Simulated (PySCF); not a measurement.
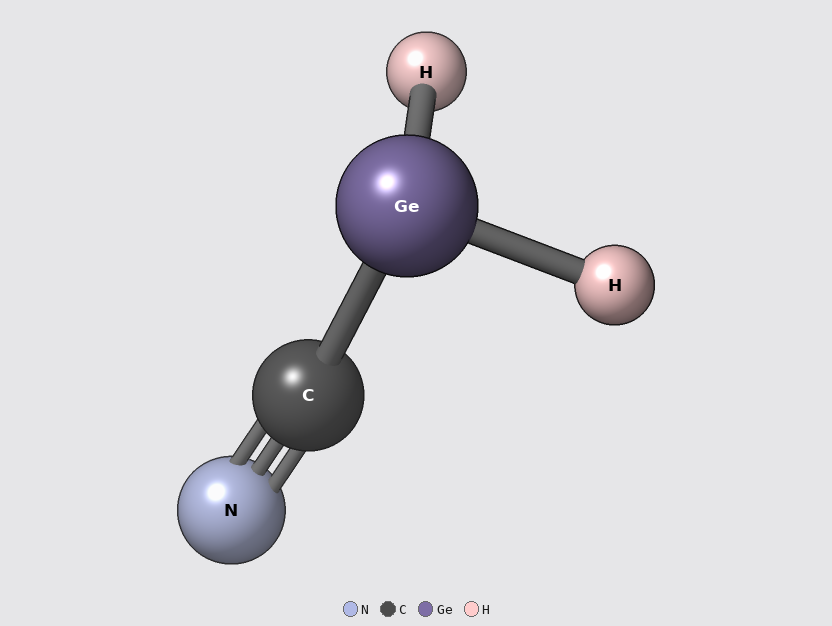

State: charge −1, singlet. The geometry was computed by an optimisation with GFN2-xTB. No frequency run is at hand to confirm it as a minimum. Method: PBE0/def2-SVPD, gas phase (PySCF 2.14.0).

What does the calculation give?

The species is CH2GeN(-) (`N#[C][GeH2-]`).
- HOMO energy (Kohn–Sham orbital): −1.28 eV
- mean static polarisability: 70.1 bohr³

The geometry is semi-empirical. Around Ge such bond lengths and angles can be off by a tenth of an ångström or more and by several degrees, and values that hang on the shape move with them.

Cost: the TDDFT PBE0/def2-SVPD run behind this (5 atoms in its input) needed 9 s of wall time on one thread of Intel Xeon at 2.5 GHz, with a peak memory of 0.39 GiB. The host was shared, so the time is rough.
